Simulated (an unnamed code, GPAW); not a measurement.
# Screening of a field by a 8-layer slab of Au(100), part 2 of 3

Aim: the dipole that a field along the normal induces in a 8-layer slab of Au(100).

GPAW 26.7.0 and the unnamed code; unnamed-code plane waves; slab in vacuum with a dipole correction, relaxation (the session's first sound run).

So far: The structure; Relaxation.

**2. Relaxation (continued)**

The electrostatic potential energy of an electron (with the applied field's), less the Fermi level, planar mean oscillates, so the rows of the table below give means over windows of 2.1 Å about each position, cut where the curve ends. Its maxima inside the range that stand out by 2 % of the span (Å: eV): 9.0: -1.55, 11.1: -1.69, 13.0: -1.86, 15.1: -0.692, 17.4: -0.657, 19.5: -0.621, 21.6: -0.678. Its minima: 8.0: -13.9, 10.1: -14.3, 12.1: -14.4, 14.2: -14.3, 16.3: -14.3, 18.4: -14.2, 20.6: -14.2, 22.7: -13.8.

Table of electrostatic potential energy of an electron (with the applied field's), less the Fermi level, planar mean by z; means over each step:

```
z (Å)  electrostatic potential energy of an electron (with the applied field's), less the Fermi level, planar mean (eV)
 1.05                                                                                                              5.11
 3.15                                                                                                              5.10
 5.25                                                                                                              5.02
 7.35                                                                                                             -4.91
 9.45                                                                                                             -8.65
11.55                                                                                                             -8.77
13.65                                                                                                             -8.69
15.75                                                                                                             -7.99
17.85                                                                                                             -7.98
19.95                                                                                                             -7.98
22.05                                                                                                             -7.84
24.15                                                                                                              2.13
26.25                                                                                                              5.13
28.35                                                                                                              5.14
```

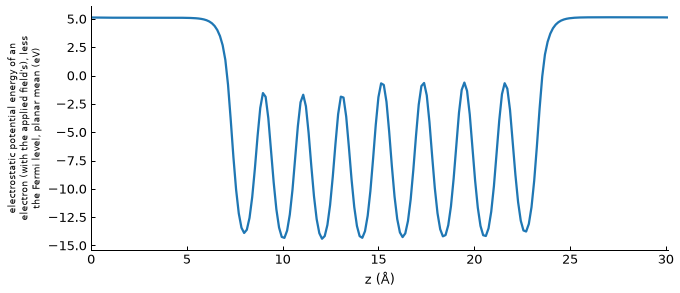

Electrostatic potential energy of an electron (with the applied field's), less the Fermi level, planar mean against z.

The valence density, planar mean oscillates, so the rows of the table below give means over windows of 2.1 Å about each position, cut where the curve ends. Its maxima inside the range that stand out by 2 % of the span (Å: e/Å³): 8.0: 2.05, 10.1: 2.04, 12.1: 2.05, 14.2: 2.05, 16.3: 2.05, 18.4: 2.04, 20.6: 2.03, 22.7: 2.03. Its minima: 9.0: 0.351, 11.1: 0.347, 13.0: 0.354, 15.1: 0.297, 17.4: 0.298, 19.5: 0.298, 21.6: 0.308.

The valence density, planar mean by z; means over each step:

```
z (Å)  valence density, planar mean (e/Å³)
 3.15                               1.1e-5
 5.25                              0.00360
 7.35                                0.879
 9.45                                 1.12
11.55                                 1.12
13.65                                 1.11
15.75                                 1.07
17.85                                 1.07
19.95                                 1.07
22.05                                 1.08
24.15                                0.186
26.25                               3.4e-4
28.35                                    0
```

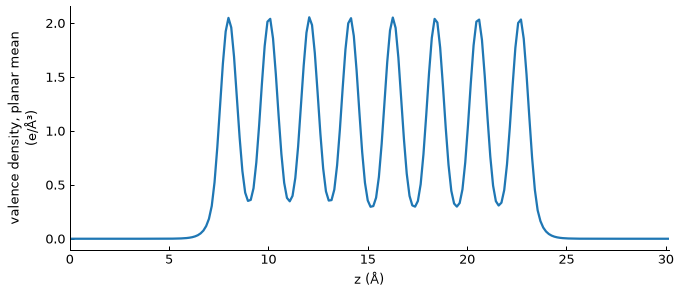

Valence density, planar mean, plotted against z.

The relaxation lowered the energy of the cell by 0.0810 eV.

**3. The slab's potential**

With the geometry fixed, the planar mean of the potential gives the vacuum level on each side.

This step: GPAW, PAW setups; slab in vacuum (GPAW 26.7.0).

Input file run.py:

```python
import json
import numpy as np
from ase import Atoms
from gpaw import GPAW, PW

slab = Atoms(
    ['Au', 'Au', 'Au', 'Au', 'Au', 'Au', 'Au', 'Au'],
    positions=[
        [1.44250, 1.44250, 8.00000],
        [0.00000, 0.00000, 10.04000],
        [1.44250, 1.44250, 12.08000],
        [0.00000, 0.00000, 14.12000],
        [1.44250, 1.44250, 16.26950],
        [-0.00000, 0.00000, 18.41251],
        [1.44250, 1.44250, 20.54955],
        [-0.00000, 0.00000, 22.66279]],
    cell=[[2.885, 0.0, 0.0], [0.0, 2.885, 0.0], [0.0, 0.0, 30.28]],
    pbc=[True, True, False])

slab.calc = GPAW(mode=PW(400), xc='PBE', kpts={'size': (11, 11, 1), 'gamma': True},
                 occupations={'name': 'fermi-dirac', 'width': 0.1}, nbands='160%',
                 convergence={'density': 1e-05}, maxiter=200,
                 poissonsolver={'dipolelayer': 'xy'},
                 symmetry={'tolerance': 1e-3}, txt='slab.txt')
result = {}
energy = slab.get_potential_energy()
fermi = slab.calc.get_fermi_level()
v = slab.calc.get_electrostatic_potential().mean((0, 1)) - fermi
n = slab.calc.get_pseudo_density().mean((0, 1))
L = slab.cell[2, 2]
z = np.arange(len(v)) * L / len(v)
low, high = slab.positions[:, 2].min(), slab.positions[:, 2].max()
below, above = np.interp([low - 5.8, high + 5.8], z, v)
slopes = [np.interp(x, z, np.gradient(v, z)) for x in (low - 5.8, high + 5.8)]
eps = np.array([[slab.calc.get_eigenvalues(k, s) for k in range(len(slab.calc.get_ibz_k_points()))]
                for s in range(slab.calc.get_number_of_spins())]) - fermi
top, bottom = eps[eps < 0].max(), eps[eps > 0].min()
dipole = slab.get_dipole_moment()[2]
print(f'energy {energy:.4f} eV, Fermi level {fermi:.4f} eV, dipole {dipole:.5f} e A')
print(f'potential 5.8 A off the faces, from the Fermi level: lower {below:.4f} eV, upper {above:.4f} eV')
print(f'slope of the potential there: lower {slopes[0]:.5f}, upper {slopes[1]:.5f} eV/A')
print(f'nearest levels on the mesh: {top:.4f} and {bottom:.4f} eV')
print('magnetic moment', round(slab.get_magnetic_moment(), 3))
result.update(energy=energy, fermi=fermi, dipole=dipole, below=below, above=above, slopes=slopes, edges=[top, bottom],
              z=z.tolist(), v=v.tolist(), n=n.tolist(), positions=slab.positions.tolist(),
              forces=slab.get_forces(apply_constraint=False).tolist(), moments=slab.get_magnetic_moments().tolist())
json.dump(result, open('result.json', 'w'))
```

Run with:

```bash
$ OMP_NUM_THREADS=1 OPENBLAS_NUM_THREADS=1 python run.py
```

Numbers of over 12 decimals in the logs are rounded to 6 here.

Log:

```text
energy -24.0756 eV, Fermi level 2.9721 eV, dipole -0.00243 e A
potential 5.8 A off the faces, from the Fermi level: lower 5.0949 eV, upper 5.1327 eV
slope of the potential there: lower 0.00002, upper -0.00005 eV/A
nearest levels on the mesh: -0.0620 and 0.0835 eV
magnetic moment 0.0
```

This step gave:

```
dipole along the normal                    : -0.002427 e·Å
levels nearest the Fermi level on the mesh : -0.06203, 0.08350 eV from the Fermi level
upper work function                        : 5.133 eV
lower work function                        : 5.095 eV
```

The electrostatic potential energy of an electron (without an applied field's), less the Fermi level, planar mean oscillates, so the rows of the table below give means over windows of 2.11 Å about each position, cut where the curve ends. Its maxima inside the range that stand out by 2 % of the span (Å: eV): 9.0: -1.45, 11.0: -1.65, 13.1: -1.63, 15.2: -0.649, 17.3: -0.627, 19.5: -0.618, 21.6: -0.650. Its minima: 8.0: -19.5, 10.1: -19.9, 12.1: -19.9, 14.2: -19.8, 16.2: -19.7, 18.4: -19.7, 20.5: -19.8, 22.7: -19.2.

Electrostatic potential energy of an electron (without an applied field's), less the Fermi level, planar mean against z; means over each step:

```
z (Å)  electrostatic potential energy of an electron (without an applied field's), less the Fermi level, planar mean (eV)
 1.05                                                                                                                5.10
 3.17                                                                                                                5.09
 5.28                                                                                                                5.01
 7.39                                                                                                               -6.49
 9.50                                                                                                               -9.86
11.61                                                                                                               -9.97
13.72                                                                                                               -9.82
15.83                                                                                                               -9.26
17.94                                                                                                               -9.22
20.05                                                                                                               -9.24
22.16                                                                                                               -9.02
24.27                                                                                                                2.99
26.38                                                                                                                5.13
28.49                                                                                                                5.13
```

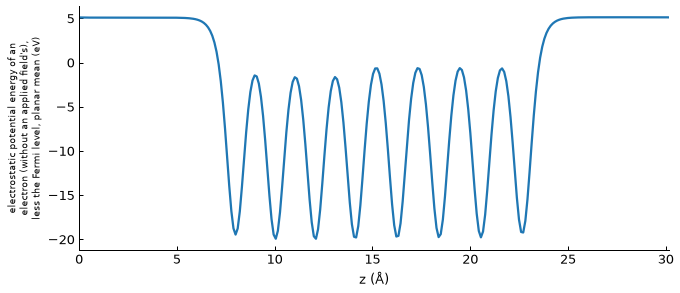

Electrostatic potential energy of an electron (without an applied field's), less the Fermi level, planar mean against z.

The pseudo valence density, planar mean oscillates, so the rows of the table below give means over windows of 2.16 Å about each position, cut where the curve ends. Its maxima inside the range that stand out by 2 % of the span (Å: e/Å³): 8.0: 1.11, 9.9: 1.09, 12.1: 1.12, 14.1: 1.10, 16.2: 1.11, 18.4: 1.11, 20.5: 1.12, 22.7: 1.10. Its minima: 9.1: 0.338, 11.0: 0.337, 13.2: 0.344, 15.1: 0.291, 17.3: 0.292, 19.5: 0.293, 21.6: 0.303.

Table of pseudo valence density, planar mean by z; means over each step:

```
z (Å)  pseudo valence density, planar mean (e/Å³)
 3.24                                      1.5e-5
 5.40                                     0.00597
 7.56                                       0.539
 9.72                                       0.635
11.88                                       0.633
14.04                                       0.624
16.20                                       0.614
18.36                                       0.615
20.52                                       0.616
22.68                                       0.593
24.84                                      0.0212
27.00                                      4.7e-5
```

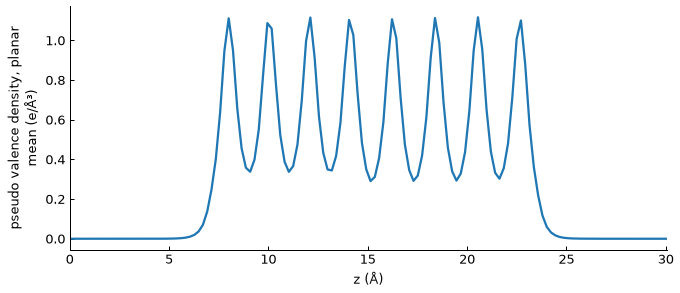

Pseudo valence density, planar mean, plotted against z.

Force by atom:

```
atom  x (eV/Å)  y (eV/Å)  z (eV/Å)   size
 Au1     0.000     0.000    -0.453  0.453
 Au2     0.000     0.000    -0.141  0.141
 Au3     0.000     0.000     0.005  0.005
 Au4     0.000     0.000     0.494  0.494
 Au5     0.000     0.000    -0.002  0.002
 Au6     0.000     0.000    -0.003  0.003
 Au7     0.000     0.000    -0.001  0.001
 Au8     0.000     0.000     0.104  0.104
```

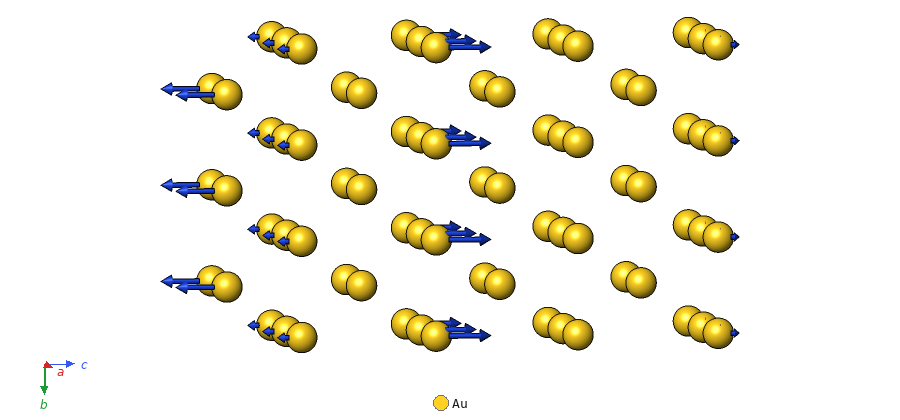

Force as arrows, the longest 0.494 eV/Å. 2×3×1 cells are drawn. Some periodic images of atoms are drawn too.

The potential is flat to 4.8e-5 eV/Å where it is read, so the vacuum is wide enough. The geometry is the other program's minimum; here the largest force on a free atom is 0.10 eV/Å.

**4. Field on**

A uniform field along the normal polarises the slab; the atoms stay fixed, so this is the electronic response alone.

run.py, as its differences from that of step 3:

```diff
@@ -4,2 +4,3 @@
 from gpaw import GPAW, PW
+from gpaw.external import ConstantElectricField
 
@@ -23,2 +24,3 @@
                  poissonsolver={'dipolelayer': 'xy'},
+                 external=ConstantElectricField(-0.2, [0, 0, 1]),
                  symmetry={'tolerance': 1e-3}, txt='slab.txt')
```

Log:

```text
energy -24.0921 eV, Fermi level 2.9551 eV, dipole -0.16295 e A
potential 5.8 A off the faces, from the Fermi level: lower 3.3828 eV, upper 6.9255 eV
slope of the potential there: lower 0.00002, upper -0.00017 eV/A
nearest levels on the mesh: -0.0623 and 0.0845 eV
magnetic moment 0.0
```

Numbers from this step:

```yaml
dipole_along_the_normal: -0.1629 e·Å
levels_nearest_the_fermi_level_on_the_mesh: -0.06229, 0.08454 eV from the Fermi level
potential_below_the_slab_the_applied_field_s_own_ramp_left_out: 3.383 eV from the Fermi level
potential_above_the_slab_the_applied_field_s_own_ramp_left_out: 6.925 eV from the Fermi level
```

The electrostatic potential energy of an electron (without an applied field's), less the Fermi level, planar mean oscillates, so the rows of the table below give means over windows of 2.16 Å about each position, cut where the curve ends. Its maxima inside the range that stand out by 2 % of the span (Å: eV): 9.0: -2.67, 11.0: -2.47, 13.1: -2.04, 15.2: -0.628, 17.3: -0.195, 19.5: 0.245, 21.6: 0.640, 27.8: 6.93. Its minima: 8.0: -20.9, 10.1: -20.9, 12.1: -20.5, 14.2: -20.0, 16.2: -19.5, 18.4: -19.1, 20.5: -18.7, 22.7: -17.7.

Table of electrostatic potential energy of an electron (without an applied field's), less the Fermi level, planar mean by z; means over each step:

```
z (Å)  electrostatic potential energy of an electron (without an applied field's), less the Fermi level, planar mean (eV)
 1.08                                                                                                                3.54
 3.24                                                                                                                3.38
 5.40                                                                                                                3.26
 7.56                                                                                                               -8.89
 9.72                                                                                                               -10.7
11.88                                                                                                               -10.3
14.04                                                                                                               -9.63
16.20                                                                                                               -8.93
18.36                                                                                                               -8.49
20.52                                                                                                               -8.05
22.68                                                                                                               -6.94
24.84                                                                                                                6.47
27.00                                                                                                                6.92
29.16                                                                                                                6.84
```

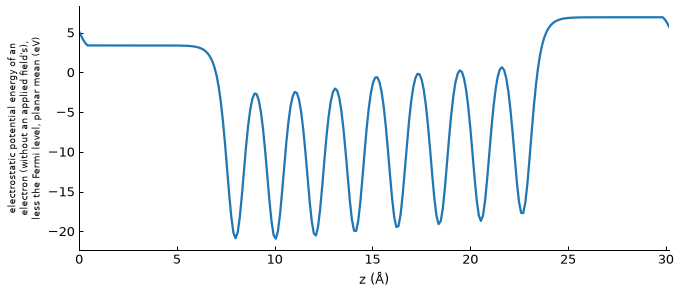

Electrostatic potential energy of an electron (without an applied field's), less the Fermi level, planar mean, plotted against z.

Force by atom:

```
atom  x (eV/Å)  y (eV/Å)  z (eV/Å)   size
 Au1     0.000     0.000    -0.449  0.449
 Au2     0.000     0.000    -0.146  0.146
 Au3     0.000     0.000     0.005  0.005
 Au4     0.000     0.000     0.493  0.493
 Au5     0.000     0.000    -0.004  0.004
 Au6     0.000     0.000    -0.004  0.004
 Au7     0.000     0.000    -0.006  0.006
 Au8     0.000     0.000     0.109  0.109
```

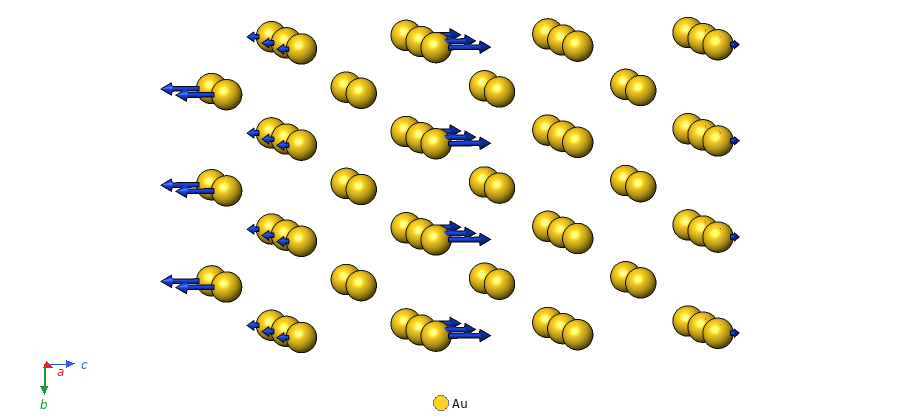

Force as arrows, the longest 0.493 eV/Å. 2×3×1 cells are drawn. Some periodic images of atoms are drawn too.

The dipole is now -0.163 e Å, against -0.0024 in the run without a field.

**5. Field on**

run.py, as its differences from that of step 4:

```diff
@@ -24,3 +24,3 @@
                  poissonsolver={'dipolelayer': 'xy'},
-                 external=ConstantElectricField(-0.2, [0, 0, 1]),
+                 external=ConstantElectricField(-0.1, [0, 0, 1]),
                  symmetry={'tolerance': 1e-3}, txt='slab.txt')
```

Log:

```text
energy -24.0798 eV, Fermi level 2.9638 eV, dipole -0.08232 e A
potential 5.8 A off the faces, from the Fermi level: lower 4.2386 eV, upper 6.0283 eV
slope of the potential there: lower 0.00000, upper -0.00000 eV/A
nearest levels on the mesh: -0.0622 and 0.0841 eV
magnetic moment 0.0
```

Numbers from this step:

| Property | Result |
| --- | --- |
| dipole along the normal | -0.08232 e·Å |
| levels nearest the Fermi level on the mesh | -0.06219, 0.08411 eV from the Fermi level |
| potential below the slab, the applied field's own ramp left out | 4.239 eV from the Fermi level |
| potential above the slab, the applied field's own ramp left out | 6.028 eV from the Fermi level |

The electrostatic potential energy of an electron (without an applied field's), less the Fermi level, planar mean oscillates, so the rows of the table below give means over windows of 2.11 Å about each position, cut where the curve ends. Its maxima inside the range that stand out by 2 % of the span (Å: eV): 9.0: -2.06, 11.0: -2.06, 13.1: -1.84, 15.2: -0.638, 17.3: -0.411, 19.5: -0.187, 21.6: -0.00569, 28.8: 6.03. Its minima: 8.0: -20.2, 10.1: -20.4, 12.1: -20.2, 14.2: -19.9, 16.2: -19.6, 18.4: -19.4, 20.5: -19.2, 22.7: -18.5.

Table of electrostatic potential energy of an electron (without an applied field's), less the Fermi level, planar mean by z; means over each step:

```
z (Å)  electrostatic potential energy of an electron (without an applied field's), less the Fermi level, planar mean (eV)
 1.05                                                                                                                4.32
 3.17                                                                                                                4.24
 5.28                                                                                                                4.15
 7.39                                                                                                               -7.25
 9.50                                                                                                               -10.4
11.61                                                                                                               -10.3
13.72                                                                                                               -9.97
15.83                                                                                                               -9.19
17.94                                                                                                               -8.94
20.05                                                                                                               -8.75
22.16                                                                                                               -8.33
24.27                                                                                                                3.85
26.38                                                                                                                6.02
28.49                                                                                                                6.03
```

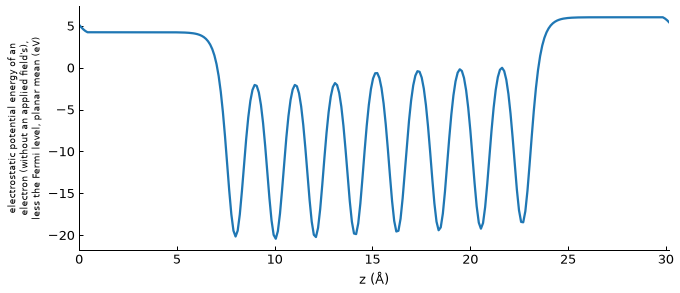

Electrostatic potential energy of an electron (without an applied field's), less the Fermi level, planar mean, plotted against z.

Force by atom:

```
atom  x (eV/Å)  y (eV/Å)  z (eV/Å)   size
 Au1     0.000     0.000    -0.451  0.451
 Au2     0.000     0.000    -0.143  0.143
 Au3     0.000     0.000     0.005  0.005
 Au4     0.000     0.000     0.493  0.493
 Au5     0.000     0.000    -0.003  0.003
 Au6     0.000     0.000    -0.004  0.004
 Au7     0.000     0.000    -0.005  0.005
 Au8     0.000     0.000     0.104  0.104
```

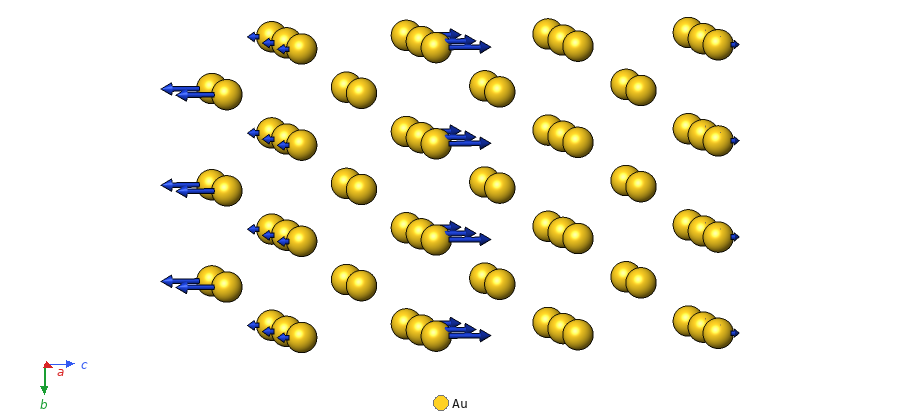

Force as arrows, the longest 0.493 eV/Å. 2×3×1 cells are drawn. Some periodic images of atoms are drawn too.

The dipole is now -0.0823 e Å, against -0.0024 in the run without a field.

(Part 2 of 3 ends here.)

[Logs are printed without paths, hosts, clocks, repeated set-up lines and the standing remarks that a program may print on its own settings, such as how far it seeks lower states.]

[Hosts, paths, dates, database ids (printed as entryN), source tags and the programs' standing remarks are cut or masked in the printed files.]
